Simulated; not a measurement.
The calculation's input:

```
crystal:
  lattice:
    - [-2.9808101091, 2.9808101091, 5.9449628238]
    - [2.9808101091, -2.9808101091, 5.9449628238]
    - [2.9808101091, 2.9808101091, -5.9449628238]
  atoms:
    - { symbol: P, position: [0.0, 0.0, 0.0] }
    - { symbol: Ga, position: [0.6511953186, 0.6511953186, 0.5390831019] }
    - { symbol: Sb, position: [0.25, 0.75, 0.5] }
    - { symbol: Ga, position: [0.8878877832, 0.3488046814, 0.0] }
    - { symbol: Sb, position: [0.5, 0.5, 0.0] }
    - { symbol: Ga, position: [0.1121122168, 0.1121122168, 0.4609168981] }
    - { symbol: Sb, position: [0.75, 0.25, 0.5] }
    - { symbol: Ga, position: [0.3488046814, 0.8878877832, 0.0] }
kpoints:
  mp_grid: { grid: [4, 4, 4] }
  band_path:
    path:
      - [0.0, 0.0, 0.0]
      - [0.0, 0.0, 0.5]
      - [0.25, 0.25, 0.25]
      - [0.0, 0.5, 0.0]
      - [0.5, 0.5, -0.5]
      - [0.3128507324, 0.6871492676, -0.3128507324]
      - [-0.3128507324, 0.3128507324, 0.3128507324]
      - [-0.1257014649, 0.1257014649, 0.5]
      - [0.5, 0.5, -0.1257014649]
    npoints: 1
hamiltonian:
  xc: pbe0
scf:
  occupations: { method: fixed }
  n_extra_bands: 6
output:
  forces: true
  stress: true
  eigenvalues: true
  write_density: true
  write_potential: true
  elf: true
  volumetric_format: npy
```

Below, planes, directions and counts refer to the conventional cell (a = 5.96 Å, b = 5.96 Å, c = 11.89 Å, α = 90.00°, β = 90.00°, γ = 90.00°).

Space group I-42m; started from the ordered alloy on zincblende lattice prototype, which need not be the ambient phase.

Theory: DFT, PBE0, plane waves, PAW.

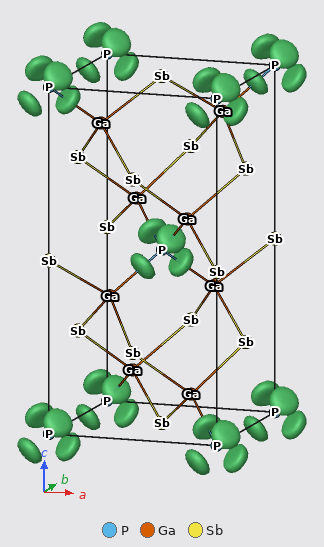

Ga$_{4}$Sb$_{3}$P. Isosurface of the ELF at 0.85 (green), seen slightly off an axis. Core shells and regions of very low density are left out. Sticks mark near contacts.

In a PAW calculation such maps are meaningful between the atoms, not at the nuclei.

Q: What do the ELF domains correspond to?

A: The surface consists of eight lobes of the valence shell of P pointing towards Ga (polar bonds), counted in one cell of 16 atoms. Regions shared between cells count once.

Values along some short contacts:
Ga–P (2.40 Å): the ELF peaks at about 0.90 in the valence shell of P, 0.9 Å from its nucleus, and is about 0.80 at the midpoint. Ga–Sb (2.63 Å): the ELF peaks at about 0.75 between the atoms (localised, covalent bonding).

The PBE0 single point behind this (8 atoms in its input) needed 96 s of wall time on one NVIDIA H100 GPU, with 2 threads of AMD EPYC 7R13 (Zen 3). The host was shared, so the time is rough. The program was a development build.
